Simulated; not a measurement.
# Rb2Zn2P: a trial structure relaxed, part 3 of 3

Aim: relax Rb2Zn2P from this start, YAl2Si2 type (P-3m1, No. 164), and see where it ends.

DFT PBE, scalar-relativistic, plane waves, PAW. The steps go on from the part before.

### Step 4. The relaxation

File input.yaml:

```yaml
crystal:
  lattice:
    - [4.3696664235, 0.0, 0.0]
    - [-2.1848332118, 3.7842421288, 0.0]
    - [0.0, 0.0, 10.7337615895]
  atoms:
    - { symbol: Rb, position: [0.3333333333, 0.6666666667, 0.7024298577] }
    - { symbol: Rb, position: [0.6666666667, 0.3333333333, 0.2975701423] }
    - { symbol: Zn, position: [0.3333333333, 0.6666666667, 0.0670608809] }
    - { symbol: Zn, position: [0.6666666667, 0.3333333333, 0.9329391191] }
    - { symbol: P, position: [0.0, 0.0, 0.0] }
basis:
  ecutwfc: 420
kpoints:
  mp_grid: { grid: [12, 12, 4] }
hamiltonian:
  xc: pbe
scf:
  occupations: { method: gaussian, width: 0.1 }
output:
  forces: true
  stress: true
  eigenvalues: true
relax:
  adjacent_minimum: "off"
  f_tol: 0.01
  max_steps: 80
  cell: { stress_tol: 0.05 }
```

On the command line:

```sh
> dft run input.yaml --threads 1 --pin off --max-ram 2560MiB --backend cpu --events-out ev --progress --plain --runs-dir out
```

Log:

```text
Warning: RAYON_NUM_THREADS=1 ignored (pool sized by the plan → 1); use --threads N
[... 10 set-up lines as earlier in the session ...]
Crystal: 5 atoms, lattice volume = 177.492 Å³
Basis set: ecut = 420 eV, 3461 PW (Γ), exchange–correlation on 60×60×144 points (8 copies of the dense FFT grid, shifted against one another)
Bands: 29, of which v1, the nominal top of the filled ones, is band 24 counted from 1 (23 counted from 0)
[... 1 set-up line as earlier in the session ...]
Space group: P-3m1 (ITA 164), of the structure as read, at distance tolerance 5.6e-5 Å
k-points: 69 of 576
[... 10 set-up lines as earlier in the session ...]
SCF iter   1: F=—  HF=-13928.338877 eV  |F-HF|=—  |Δ(HF+E_count)|=         —  Δρ=2.63e-3  dr2=1.48e-1  ethr=1.77e-3  ⟨swp⟩=7.7  Hψ=10355  notcnv=0
preconditioner: auto → LDOS  [metal: Δε(μ)=0.030 eV  Ē_g=9.654 eV  σ=0.100 eV  W_gap=0.17  n_scr=36 (ndim 8)  ℏωp=18.3 eV  f_vac=0.033  D(μ)=1.83/eV (n_scr^D=4)  β→1.0]
SCF iter   2: F=—  HF=-13928.320728 eV  |F-HF|=—  |Δ(HF+E_count)|=   1.81e-2  Δρ=1.71e-3  dr2=8.03e-3  ethr=3.14e-4  ⟨swp⟩=2.2  Hψ=3173  notcnv=0  defer=16
SCF iter   3: F=—  HF=-13928.320946 eV  |F-HF|=—  |Δ(HF+E_count)|=   2.17e-4  Δρ=1.92e-3  dr2=7.41e-3  ethr=1.71e-5  ⟨swp⟩=2.1  Hψ=3510  notcnv=0  defer=16
SCF iter   4: F=—  HF=-13928.319694 eV  |F-HF|=—  |Δ(HF+E_count)|=   1.25e-3  Δρ=1.35e-3  dr2=1.95e-3  ethr=1.58e-5  ⟨swp⟩=2.0  Hψ=3234  notcnv=0  defer=22
SCF iter   5: F=—  HF=-13928.318713 eV  |F-HF|=—  |Δ(HF+E_count)|=   9.81e-4  Δρ=1.94e-4  dr2=6.62e-5  ethr=4.14e-6  ⟨swp⟩=2.0  Hψ=3074  notcnv=0  defer=19
SCF iter   6: F=—  HF=-13928.318712 eV  |F-HF|=—  |Δ(HF+E_count)|=   9.63e-7  Δρ=2.94e-5  dr2=2.95e-6  ethr=1.41e-7  ⟨swp⟩=2.4  Hψ=3525  notcnv=0  defer=19
SCF iter   7: F=—  HF=-13928.318714 eV  |F-HF|=—  |Δ(HF+E_count)|=   1.23e-6  Δρ=6.61e-6  dr2=3.33e-7  ethr=6.27e-9  ⟨swp⟩=2.3  Hψ=3447  notcnv=0  defer=19
SCF iter   8: F=-13928.318714 eV  HF=-13928.318714 eV  |F-HF|=1.14e-8  |Δ(HF+E_count)|=   5.76e-8  Δρ=2.73e-6  dr2=2.74e-8  ethr=2.13e-10  ⟨swp⟩=10.7  Hψ=10080  notcnv=0
SCF 1 converged in 8 iterations: F = -13928.318714 eV  dr2 = 2.74e-8
relax step   1: F+E_penalty+E_count = -13928.31871377 eV  Δ(F+E_penalty+E_count) = +0.000e0 eV  max|allowed force component| = 4.387e-2 eV/Å  Δτ_max = 0.0000 Å  P = +0.236 GPa  Ω = 177.492 Å³  (8 SCF iters, dr2 threshold 1.00e-7 eV, accepted)
Crystal: 5 atoms, lattice volume = 180.163 Å³
Basis set: ecut = 420 eV, 3559 PW (Γ), exchange–correlation on 60×60×144 points (8 copies of the dense FFT grid, shifted against one another)
[... 2 set-up lines as earlier in the session ...]
iter 1 solved again at ethr=1.06e-4 eV; its pass at ethr=3.10e-3 eV (dr2=4.98e-2 eV) is discarded
SCF iter   1: F=—  HF=-13928.329945 eV  |F-HF|=—  |Δ(HF+E_count)|=         —  Δρ=1.41e-3  dr2=4.70e-2  ethr=1.06e-4  ⟨swp⟩=1.6  Hψ=10770  notcnv=0
preconditioner: auto → LDOS  [metal: Δε(μ)=0.018 eV  Ē_g=9.797 eV  σ=0.100 eV  W_gap=0.10  n_scr=36 (ndim 8)  ℏωp=18.1 eV  f_vac=0.010  D(μ)=2.26/eV (n_scr^D=4)  β→1.0]
SCF iter   2: F=—  HF=-13928.324584 eV  |F-HF|=—  |Δ(HF+E_count)|=   5.36e-3  Δρ=1.33e-3  dr2=2.89e-3  ethr=1.00e-4  ⟨swp⟩=2.3  Hψ=3431  notcnv=0
SCF iter   3: F=—  HF=-13928.324464 eV  |F-HF|=—  |Δ(HF+E_count)|=   1.20e-4  Δρ=1.21e-3  dr2=1.95e-3  ethr=6.16e-6  ⟨swp⟩=2.0  Hψ=3778  notcnv=0
SCF iter   4: F=—  HF=-13928.323661 eV  |F-HF|=—  |Δ(HF+E_count)|=   8.03e-4  Δρ=2.39e-4  dr2=2.04e-4  ethr=4.16e-6  ⟨swp⟩=2.0  Hψ=3041  notcnv=0
SCF iter   5: F=—  HF=-13928.323612 eV  |F-HF|=—  |Δ(HF+E_count)|=   4.88e-5  Δρ=7.11e-5  dr2=1.74e-5  ethr=4.33e-7  ⟨swp⟩=2.4  Hψ=3431  notcnv=0
SCF iter   6: F=—  HF=-13928.323611 eV  |F-HF|=—  |Δ(HF+E_count)|=   6.55e-7  Δρ=1.34e-5  dr2=6.73e-7  ethr=3.69e-8  ⟨swp⟩=2.1  Hψ=3388  notcnv=0
SCF iter   7: F=-13928.323612 eV  HF=-13928.323612 eV  |F-HF|=9.45e-9  |Δ(HF+E_count)|=   1.97e-7  Δρ=4.50e-6  dr2=5.88e-8  ethr=6.81e-10  ⟨swp⟩=9.7  Hψ=10460  notcnv=0
SCF 2 converged in 7 iterations: F = -13928.323612 eV  dr2 = 5.88e-8
relax step   2: F+E_penalty+E_count = -13928.32361159 eV  Δ(F+E_penalty+E_count) = -4.898e-3 eV  max|allowed force component| = 4.308e-2 eV/Å  Δτ_max = 0.0369 Å  P = +0.108 GPa  Ω = 180.163 Å³  energy of the carried Pulay correction = -3.168e-4 eV  (7 SCF iters, dr2 threshold 3.20e-7 eV, accepted)
Crystal: 5 atoms, lattice volume = 183.300 Å³
Basis set: ecut = 420 eV, 3619 PW (Γ), exchange–correlation on 60×60×144 points (8 copies of the dense FFT grid, shifted against one another)
iter 1 solved again at ethr=8.48e-5 eV; its pass at ethr=3.10e-3 eV (dr2=3.99e-2 eV) is discarded
SCF iter   1: F=—  HF=-13928.334489 eV  |F-HF|=—  |Δ(HF+E_count)|=         —  Δρ=1.59e-3  dr2=4.03e-2  ethr=8.48e-5  ⟨swp⟩=1.7  Hψ=11028  notcnv=0
preconditioner: auto → LDOS  [metal: Δε(μ)=0.022 eV  Ē_g=9.780 eV  σ=0.100 eV  W_gap=0.12  n_scr=36 (ndim 8)  ℏωp=18.0 eV  f_vac=0.013  D(μ)=2.09/eV (n_scr^D=4)  β→1.0]
SCF iter   2: F=—  HF=-13928.329613 eV  |F-HF|=—  |Δ(HF+E_count)|=   4.88e-3  Δρ=1.42e-3  dr2=2.81e-3  ethr=8.48e-5  ⟨swp⟩=2.9  Hψ=3556  notcnv=0
SCF iter   3: F=—  HF=-13928.329940 eV  |F-HF|=—  |Δ(HF+E_count)|=   3.27e-4  Δρ=1.52e-3  dr2=2.87e-3  ethr=5.99e-6  ⟨swp⟩=2.0  Hψ=3782  notcnv=0
SCF iter   4: F=—  HF=-13928.328647 eV  |F-HF|=—  |Δ(HF+E_count)|=   1.29e-3  Δρ=2.94e-4  dr2=1.42e-4  ethr=5.99e-6  ⟨swp⟩=2.0  Hψ=3201  notcnv=0
SCF iter   5: F=—  HF=-13928.328595 eV  |F-HF|=—  |Δ(HF+E_count)|=   5.19e-5  Δρ=3.35e-5  dr2=4.50e-6  ethr=3.02e-7  ⟨swp⟩=2.0  Hψ=3410  notcnv=0
SCF iter   6: F=—  HF=-13928.328585 eV  |F-HF|=—  |Δ(HF+E_count)|=   1.01e-5  Δρ=1.05e-5  dr2=5.89e-7  ethr=9.58e-9  ⟨swp⟩=2.7  Hψ=3339  notcnv=0
SCF iter   7: F=—  HF=-13928.328585 eV  |F-HF|=—  |Δ(HF+E_count)|=   2.86e-7  Δρ=5.27e-6  dr2=1.32e-7  ethr=2.74e-10  ⟨swp⟩=10.2  Hψ=10560  notcnv=0
SCF iter   8: F=-13928.328585 eV  HF=-13928.328585 eV  |F-HF|=7.24e-10  |Δ(HF+E_count)|=   1.55e-8  Δρ=1.04e-6  dr2=6.04e-9  ethr=2.74e-10  ⟨swp⟩=5.0  Hψ=6678  notcnv=0
SCF 3 converged in 8 iterations: F = -13928.328585 eV  dr2 = 6.04e-9
relax step   3: F+E_penalty+E_count = -13928.32858510 eV  Δ(F+E_penalty+E_count) = -4.974e-3 eV  max|allowed force component| = 1.464e-2 eV/Å  Δτ_max = 0.0408 Å  P = -0.075 GPa  Ω = 183.300 Å³  energy of the carried Pulay correction = -6.830e-4 eV  (8 SCF iters, dr2 threshold 1.29e-7 eV, accepted)
Crystal: 5 atoms, lattice volume = 183.397 Å³
Basis set: ecut = 420 eV, 3617 PW (Γ), exchange–correlation on 60×60×144 points (8 copies of the dense FFT grid, shifted against one another)
iter 1 solved again at ethr=6.10e-6 eV; its pass at ethr=3.10e-3 eV (dr2=2.87e-3 eV) is discarded
SCF iter   1: F=—  HF=-13928.331293 eV  |F-HF|=—  |Δ(HF+E_count)|=         —  Δρ=6.12e-4  dr2=3.00e-3  ethr=6.10e-6  ⟨swp⟩=2.1  Hψ=12036  notcnv=0
preconditioner: auto → LDOS  [metal: Δε(μ)=0.036 eV  Ē_g=9.734 eV  σ=0.100 eV  W_gap=0.20  n_scr=36 (ndim 8)  ℏωp=18.0 eV  f_vac=0.014  D(μ)=1.91/eV (n_scr^D=4)  β→1.0]
SCF iter   2: F=—  HF=-13928.330880 eV  |F-HF|=—  |Δ(HF+E_count)|=   4.13e-4  Δρ=2.85e-4  dr2=1.49e-4  ethr=6.10e-6  ⟨swp⟩=3.0  Hψ=3561  notcnv=0
SCF iter   3: F=—  HF=-13928.330886 eV  |F-HF|=—  |Δ(HF+E_count)|=   6.22e-6  Δρ=3.15e-4  dr2=1.31e-4  ethr=3.16e-7  ⟨swp⟩=2.0  Hψ=3500  notcnv=0
SCF iter   4: F=—  HF=-13928.330837 eV  |F-HF|=—  |Δ(HF+E_count)|=   4.93e-5  Δρ=1.21e-4  dr2=1.80e-5  ethr=2.78e-7  ⟨swp⟩=2.0  Hψ=2984  notcnv=0
SCF iter   5: F=—  HF=-13928.330829 eV  |F-HF|=—  |Δ(HF+E_count)|=   8.08e-6  Δρ=1.23e-5  dr2=4.57e-7  ethr=3.82e-8  ⟨swp⟩=2.0  Hψ=3311  notcnv=0
SCF iter   6: F=-13928.330829 eV  HF=-13928.330829 eV  |F-HF|=1.41e-8  |Δ(HF+E_count)|=   2.34e-7  Δρ=3.20e-6  dr2=4.48e-8  ethr=3.44e-10  ⟨swp⟩=8.0  Hψ=10175  notcnv=0
SCF 4 converged in 6 iterations: F = -13928.330829 eV  dr2 = 4.48e-8
relax step   4: F+E_penalty+E_count = -13928.33082923 eV  Δ(F+E_penalty+E_count) = -2.244e-3 eV  max|allowed force component| = 4.481e-3 eV/Å  Δτ_max = 0.0207 Å  P = -0.081 GPa  Ω = 183.397 Å³  energy of the carried Pulay correction = -6.942e-4 eV  (6 SCF iters, dr2 threshold 1.62e-7 eV, accepted)
Crystal: 5 atoms, lattice volume = 181.965 Å³
Basis set: ecut = 420 eV, 3581 PW (Γ), exchange–correlation on 60×60×144 points (8 copies of the dense FFT grid, shifted against one another)
iter 1 solved again at ethr=4.52e-6 eV; its pass at ethr=3.10e-3 eV (dr2=2.12e-3 eV) is discarded
SCF iter   1: F=—  HF=-13928.332170 eV  |F-HF|=—  |Δ(HF+E_count)|=         —  Δρ=3.95e-4  dr2=2.20e-3  ethr=4.52e-6  ⟨swp⟩=2.6  Hψ=11859  notcnv=0
preconditioner: auto → LDOS  [metal: Δε(μ)=0.035 eV  Ē_g=9.711 eV  σ=0.100 eV  W_gap=0.20  n_scr=36 (ndim 8)  ℏωp=18.1 eV  f_vac=0.014  D(μ)=1.81/eV (n_scr^D=4)  β→1.0]
SCF iter   2: F=—  HF=-13928.331961 eV  |F-HF|=—  |Δ(HF+E_count)|=   2.09e-4  Δρ=4.45e-4  dr2=3.28e-4  ethr=4.52e-6  ⟨swp⟩=2.0  Hψ=3494  notcnv=0
SCF iter   3: F=—  HF=-13928.331888 eV  |F-HF|=—  |Δ(HF+E_count)|=   7.35e-5  Δρ=2.63e-4  dr2=8.82e-5  ethr=6.99e-7  ⟨swp⟩=2.0  Hψ=3486  notcnv=0
SCF iter   4: F=—  HF=-13928.331843 eV  |F-HF|=—  |Δ(HF+E_count)|=   4.50e-5  Δρ=3.23e-5  dr2=4.94e-6  ethr=1.88e-7  ⟨swp⟩=2.0  Hψ=2927  notcnv=0
SCF iter   5: F=—  HF=-13928.331844 eV  |F-HF|=—  |Δ(HF+E_count)|=   9.04e-7  Δρ=9.31e-6  dr2=3.21e-7  ethr=1.05e-8  ⟨swp⟩=2.7  Hψ=3493  notcnv=0
SCF iter   6: F=-13928.331844 eV  HF=-13928.331844 eV  |F-HF|=1.01e-9  |Δ(HF+E_count)|=   8.26e-8  Δρ=2.80e-6  dr2=2.67e-8  ethr=1.37e-10  ⟨swp⟩=7.9  Hψ=10697  notcnv=0
SCF 5 converged in 6 iterations: F = -13928.331844 eV  dr2 = 2.67e-8
relax step   5: F+E_penalty+E_count = -13928.33184371 eV  Δ(F+E_penalty+E_count) = -1.014e-3 eV  max|allowed force component| = 2.872e-3 eV/Å  Δτ_max = 0.0099 Å  P = -0.016 GPa  Ω = 181.965 Å³  energy of the carried Pulay correction = -5.280e-4 eV  (6 SCF iters, dr2 threshold 6.46e-8 eV, accepted)
Initial wavefunctions: pseudopotential atomic-orbital guess (no wavefunctions were taken with the density)
iter 1 solved again at ethr=6.62e-7 eV; its pass at ethr=3.10e-3 eV (dr2=3.11e-4 eV) is discarded
SCF iter   1: F=—  HF=-13928.330707 eV  |F-HF|=—  |Δ(HF+E_count)|=         —  Δρ=2.11e-4  dr2=2.85e-6  ethr=6.62e-7  ⟨swp⟩=3.9  Hψ=16471  notcnv=0
preconditioner: auto → LDOS  [metal: Δε(μ)=0.038 eV  Ē_g=9.725 eV  σ=0.100 eV  W_gap=0.21  n_scr=36 (ndim 8)  ℏωp=18.1 eV  f_vac=0.014  D(μ)=1.86/eV (n_scr^D=4)  β→1.0]
SCF iter   2: F=—  HF=-13928.332414 eV  |F-HF|=—  |Δ(HF+E_count)|=   1.71e-3  Δρ=3.75e-5  dr2=1.84e-6  ethr=6.06e-9  ⟨swp⟩=2.5  Hψ=3593  notcnv=0
SCF iter   3: F=—  HF=-13928.332411 eV  |F-HF|=—  |Δ(HF+E_count)|=   2.61e-6  Δρ=3.80e-5  dr2=1.71e-6  ethr=3.91e-9  ⟨swp⟩=2.0  Hψ=3052  notcnv=0
SCF iter   4: F=—  HF=-13928.332413 eV  |F-HF|=—  |Δ(HF+E_count)|=   1.59e-6  Δρ=1.36e-5  dr2=2.36e-7  ethr=3.64e-9  ⟨swp⟩=2.0  Hψ=2692  notcnv=0
SCF iter   5: F=—  HF=-13928.332413 eV  |F-HF|=—  |Δ(HF+E_count)|=   1.38e-7  Δρ=3.17e-6  dr2=1.50e-8  ethr=5.02e-10  ⟨swp⟩=2.0  Hψ=2974  notcnv=0
SCF iter   6: F=—  HF=-13928.332413 eV  |F-HF|=—  |Δ(HF+E_count)|=   5.96e-9  Δρ=3.90e-7  dr2=4.23e-10  ethr=3.20e-11  ⟨swp⟩=2.0  Hψ=3017  notcnv=0
SCF iter   7: F=-13928.332413 eV  HF=-13928.332413 eV  |F-HF|=7.28e-12  |Δ(HF+E_count)|=  2.89e-10  Δρ=9.58e-8  dr2=4.51e-11  ethr=1.00e-12  ⟨swp⟩=5.8  Hψ=11578  notcnv=0
SCF 6 converged in 7 iterations: F = -13928.332413 eV  dr2 = 4.51e-11
relax step   6: F+E_penalty+E_count = -13928.33241307 eV  Δ(F+E_penalty+E_count) = -5.694e-4 eV  max|allowed force component| = 2.990e-3 eV/Å  Δτ_max = 0.0000 Å  P = -0.015 GPa  Ω = 181.965 Å³  stress off target by 2.35e-2 GPa  SCF on the basis re-selected at this cell (its energy is not comparable with the rows above)  (7 SCF iters)
basis re-selected at this cell: Δ(F+E_penalty+E_count) = -5.694e-4 eV, ΔP = +0.001 GPa vs the last step (what re-selecting the basis moved, of the pressure what is left beyond the Pulay correction that the steps carried, after the strain that the cell walked since its last selection, with what the two solves' SCF thresholds leave and, on support functions, any second-order correction that the steps lacked; it is no measure of the basis error at this ecutwfc). This SCF's stress stands 2.35e-2 GPa from its target on what of the cell is left free (relax.cell.stress_tol is 5.00e-2 GPa) and its largest allowed force component is 2.99e-3 eV/Å (relax.f_tol is 1.00e-2 eV/Å): within both
SCF converged after 7 iterations
Free energy (F): -13928.332413 eV
Harris-Foulkes:  -13928.332413 eV  (|F-HF|=7.28e-12)
Internal energy: -13928.323145 eV  (E = F + TS)
E sigma→0 (E₀):  -13928.327779 eV
Entropy (-TS):   -0.009268 eV (-1.854 meV/atom)
Fermi energy:    4.977923 eV
--- Per-component energies (eV) ---
  E_band       = -225.651894
  E_kinetic    = 712.878114
  E_local      = -7785.908661  (includes V_loc(G=0)·N_el)
  E_nonlocal   = 1603.160540
  E_hartree    = 3273.082428
  E_xc         = -594.905694
  E_vxc        = -435.422863  (∫ρ·V_xc dr)
  E_paw        = -9455.776987  (= ΣΔE_a)
  E_vpaw       = -866.523183  (= ΣTr[D̂ρ^β])
  E_aug_tail   = -0.000729  (compensation charges beyond the density's cutoff)
  E_ewald      = -1680.852158
  E_smearing   = -0.009268  (= −TS)
  E_closure    = -0.000000  (closes the sum)
  Σ components = -13928.332413   (vs F -13928.332413, Δ=0.00e0)
--- Forces (eV/Å), atoms counted from 1 ---
  atom   1  Rb     0.00000000    -0.00000000    -0.00026001
  atom   2  Rb    -0.00000000     0.00000000     0.00026001
  atom   3  Zn    -0.00000000     0.00000000    -0.00299012
  atom   4  Zn     0.00000000    -0.00000000     0.00299012
  atom   5  P      0.00000000     0.00000000     0.00000000
  max |Σ_I F_I| component: 3.24e-17 eV/Å
--- Stress (GPa, compression-positive) ---
       -0.011447       0.000000       0.000000
        0.000000      -0.011447      -0.000000
        0.000000      -0.000000      -0.023460
  P = ⅓ Tr σ = -0.0155 GPa (-0.155 kbar)
--- Band table (eV; the first three rows and the last of 69) ---
  k-point 0: bands = ["-23.5046", "-23.5028", "-7.7270", "-7.5951", "-7.5198", "-7.5198", "-7.5165", "-7.5165", "-6.3267", "-2.7543", "-2.7543", "-2.6056", "-2.6056", "-2.5311", "-2.2282", "-2.2156", "-2.2156", "-2.1839", "-2.1839", "1.1208", "2.6167", "3.3708", "3.3708", "3.7893", "5.5482", "6.2432", "6.4219", "6.4219", "7.6598"]
  k-point 1: bands = ["-23.5046", "-23.5028", "-7.7103", "-7.6144", "-7.5199", "-7.5199", "-7.5163", "-7.5163", "-6.3233", "-2.7543", "-2.7543", "-2.6056", "-2.6056", "-2.5312", "-2.2277", "-2.2156", "-2.2156", "-2.1839", "-2.1839", "1.0880", "2.6874", "3.3708", "3.3708", "3.8729", "5.0837", "6.4198", "6.4198", "6.6116", "7.8672"]
  k-point 2: bands = ["-23.5045", "-23.5029", "-7.6798", "-7.6475", "-7.5201", "-7.5201", "-7.5162", "-7.5162", "-6.3199", "-2.7543", "-2.7543", "-2.6056", "-2.6056", "-2.5313", "-2.2273", "-2.2156", "-2.2156", "-2.1839", "-2.1839", "1.0573", "2.7554", "3.3708", "3.3708", "4.0198", "4.7032", "6.4177", "6.4177", "6.8008", "8.2895"]
  k-point 68: bands = ["-23.4868", "-23.4868", "-7.7027", "-7.7027", "-7.6982", "-7.6942", "-7.5690", "-7.5690", "-5.5342", "-2.6338", "-2.6338", "-2.5538", "-2.4167", "-2.4167", "-2.3497", "-2.2750", "-2.2750", "-2.1777", "-2.0466", "-0.5894", "-0.5894", "2.9821", "4.7867", "4.7867", "6.4792", "6.8958", "6.8958", "7.6350", "8.1222"]
--- Relaxed structure (5 steps of the walk, 5 accepted, 1 SCFs on fresh bases) ---
  F+E_penalty+E_count = -13928.33241307 eV   max|allowed force component| = 2.990e-3 eV/Å   (the final SCF, on the basis selected at the relaxed cell)
  cell:  # Å, volume = 181.9649 Å³
    - [4.4491730252223, 2.939271752015765e-11, -9.917731656860058e-19]
    - [-2.2245865126366047, 3.853096865660278, -7.572467651838953e-30]
    - [-2.4362172485447764e-18, -1.40655068429467e-18, 10.614474010849538]
  atoms:
    - { symbol: Rb, position: [0.33333333333333337, 0.6666666666666666, 0.7077743839766214] }
    - { symbol: Rb, position: [0.6666666666666667, 0.3333333333333333, 0.29222561602337876] }
    - { symbol: Zn, position: [0.33333333333333337, 0.6666666666666666, 0.059861964049185507] }
    - { symbol: Zn, position: [0.6666666666666667, 0.3333333333333333, 0.9401380359508147] }
    - { symbol: P, position: [3.893330719401695e-34, 3.986650620244874e-35, 1.6161375129421062e-20] }
```

Wall time 2.5 min (1 thread of Arm Neoverse V1, shared host); peak memory 0.58 GiB.

Step by step:

| step | E - E(step 1) (eV/cell) | largest force component (eV/Å) | pressure (GPa) | volume (Å³) |
| --- | --- | --- | --- | --- |
| 1 | 0.0000 | 0.0439 | 0.24 | 177.49 |
| 2 | -0.0049 | 0.0431 | 0.11 | 180.16 |
| 3 | -0.0099 | 0.0146 | -0.08 | 183.30 |
| 4 | -0.0121 | 0.0045 | -0.08 | 183.40 |
| 5 | -0.0131 | 0.0029 | -0.02 | 181.96 |
| 6 | -0.0137 | 0.0030 | -0.02 | 181.96 |

Step 1 is the start. Step 6 repeats the geometry before it on a plane-wave basis chosen anew for that cell, so its energy need not be comparable with the rows above.

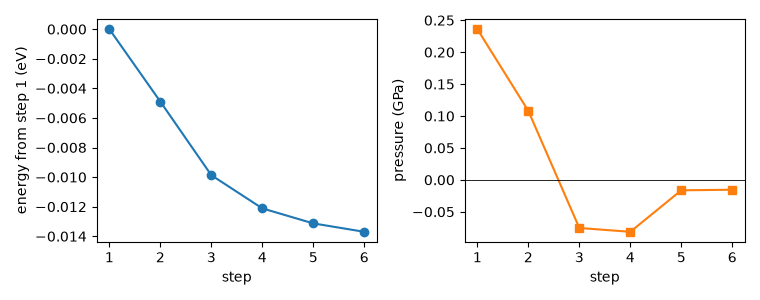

Energy and pressure along the relaxation.

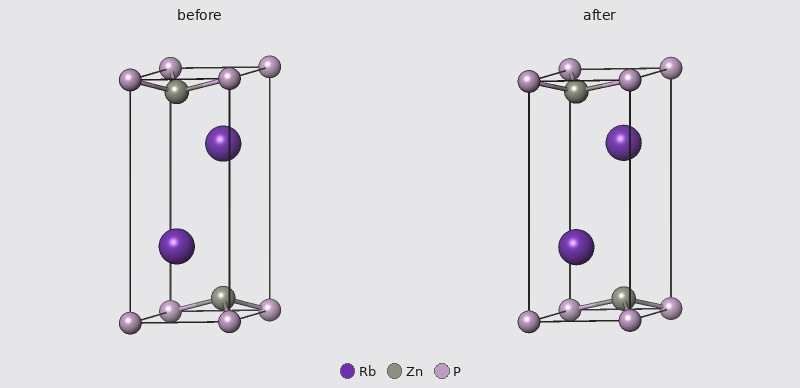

The structure before (left) and after (right) the relaxation, drawn at the same scale.

|  | before | after | change |
| --- | --- | --- | --- |
| a (Å) | 4.370 | 4.449 | +1.8 % |
| b (Å) | 4.370 | 4.449 | +1.8 % |
| c (Å) | 10.734 | 10.614 | -1.1 % |
| volume (Å³/atom) | 35.50 | 36.39 | +2.5 % |
| shortest distance (Å) | 2.624 | 2.646 | +0.9 % |
| space group (0.01 Å) | P-3m1 | P-3m1 | same |

The run keeps the 12 symmetry operations of the start, so it could not have lowered the symmetry.

### Step 5. Changed: basis.precision f64, eigensolver.kind davidson

Changes to input.yaml since step 4:

```diff
@@ -13,2 +13,3 @@
   ecutwfc: 420
+  precision: f64
 kpoints:
@@ -19,6 +20,7 @@
   occupations: { method: gaussian, width: 0.1 }
+  eigensolver: { kind: davidson }
 output:
   forces: true
+  eigenvalues: true
   stress: true
-  eigenvalues: true
 relax:
```

On the command line:

```sh
> dft run input.yaml --threads 1 --pin off --max-ram 2560MiB --backend cpu --events-out ev --progress --plain --runs-dir out
```

Log, cut to the lines that bear on the results:

```text
Warning: RAYON_NUM_THREADS=1 ignored (pool sized by the plan → 1); use --threads N
[...]
[... 5 set-up lines as earlier in the session ...]
[...]
Crystal: 5 atoms, lattice volume = 177.492 Å³
[...]
    - [-2.437263131359739e-18, -1.4071545250194179e-18, 10.614430482104346]
  atoms:
    - { symbol: Rb, position: [0.3333333333333333, 0.6666666666666666, 0.7077788320391891] }
    - { symbol: Rb, position: [0.6666666666666667, 0.33333333333333337, 0.29222116796081105] }
    - { symbol: Zn, position: [0.3333333333333333, 0.6666666666666666, 0.05986571734307969] }
    - { symbol: Zn, position: [0.6666666666666667, 0.33333333333333337, 0.9401342826569205] }
    - { symbol: P, position: [-7.205907999449388e-34, -6.684001465874805e-34, -6.464550051768437e-20] }
```

Wall time 3 min (1 thread of Arm Neoverse V1, shared host); peak memory 0.54 GiB.

```
    run     ending  energy change  pressure (GPa)  gap (eV)  force (eV/Å)  cycles     time
 step 4  converged              0             0.0      0.00          0.00       -  2.5 min
variant  converged   0.0 meV/atom             0.0      0.00          0.00       -    3 min
```

Same state: the changed arithmetic precision and solver leaves the energy within 0.5 meV/atom.

### Step 6. Results

The summary covers parts 1 to 3. Changes of volume or cell count from the first structure of part 1.

Formation energies count from the elements, computed with the same settings in runs not shown here.

| quantity | value |
| --- | --- |
| cell | a = 4.449 Å, b = 4.449 Å, c = 10.614 Å, α = 90.00°, β = 90.00°, γ = 120.00° |
| space group | P-3m1 (No. 164) |
| volume | 36.39 Å³/atom |
| gap on the mesh | none (metal) |
| formation energy from the elements | +0.021 eV/atom |

In words: The space group stayed P-3m1, and from the first guess the volume went from 28.34 to 36.39 Å³/atom. The formation energy of +0.02 eV/atom is positive, so the elements lie lower than this structure; another structure of the compound can lie lower.
